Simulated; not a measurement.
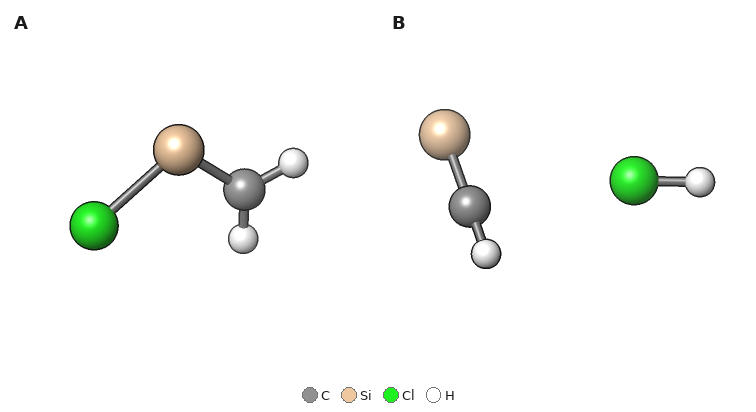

2 stationary structures of one formula. State: charge −1, singlet. Geometries: PBE0-D4/def2-TZVPD. Electronic energies: PBE0-D4/def2-TZVPD, without zero-point energy. No frequency run is at hand to confirm each as a minimum.

Rank them by energy, lowest first.

Answer. A is lowest (Cs); B lies 71.7 kcal/mol above it (Cs).

Cost: of two timed runs behind this (PBE0-D4/def2-TZVPD; inputs of 5 atoms), the shorter took 16 s of wall time and the longer 24 s, on 2 threads of Arm Neoverse V1. The hosts were shared, and the program was a development build.
